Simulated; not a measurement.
C$_{2}$H$_{8}$Si···HF

| atom | x (Å) | y (Å) | z (Å) |
| --- | --- | --- | --- |
| Si | -0.6557 | -0.0668 | -0.4543 |
| F | 2.6746 | -0.0602 | -0.9018 |
| H | 0.2200 | -0.2082 | -1.6733 |
| H | -2.0489 | -0.1464 | -0.9725 |
| C | -0.2910 | -1.4844 | 0.7021 |
| H | 1.8373 | -0.1270 | -1.3025 |
| C | -0.3253 | 1.5977 | 0.3203 |
| H | 0.7545 | -1.4593 | 1.0187 |
| H | -0.9194 | -1.4259 | 1.5943 |
| H | -0.4784 | -2.4458 | 0.2191 |
| H | -0.5296 | 2.4077 | -0.3831 |
| H | -0.9568 | 1.7462 | 1.1998 |
| H | 0.7190 | 1.6724 | 0.6331 |

The product side of a reaction path; geometry: PBE0-D4/def2-TZVP.

These are results of RKS PBE0-D4/def2-TZVPP, not measurements.

Question: What will maps of the electron density and electron localisation function show?

Answer: C–Si (1.87 Å): ρ at the midpoint is about 0.98 e/Å³; the ELF peaks at about 0.95 between the atoms; a shared electron pair.
C–H (1.09 Å): ρ at the midpoint is about 2 e/Å³; the ELF climbs to about 1 towards the hydrogen, as it does in any bond to H: an ordinary covalent bond to hydrogen.

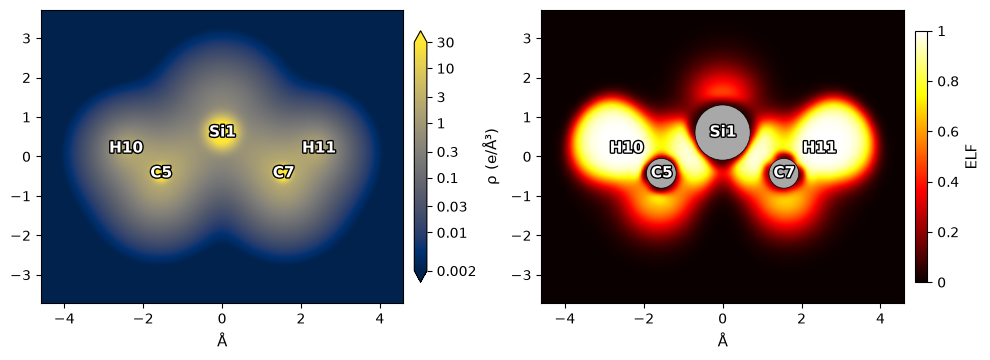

Computed electron density and electron localisation function on the plane of atoms C5, Si1 and C7, in this order. Grey discs cover the atomic cores in the ELF map. 

The PBE0-D4/def2-TZVPP run behind this (13 atoms in its input) took 7.5 s of wall time on 4 threads of Intel Xeon at 2.5 GHz. The command was `dft run in.yaml --threads 4 --pin off --events-out ev --progress --plain --max-ram 9574MiB`. The host was shared with other jobs. The program was a development build.
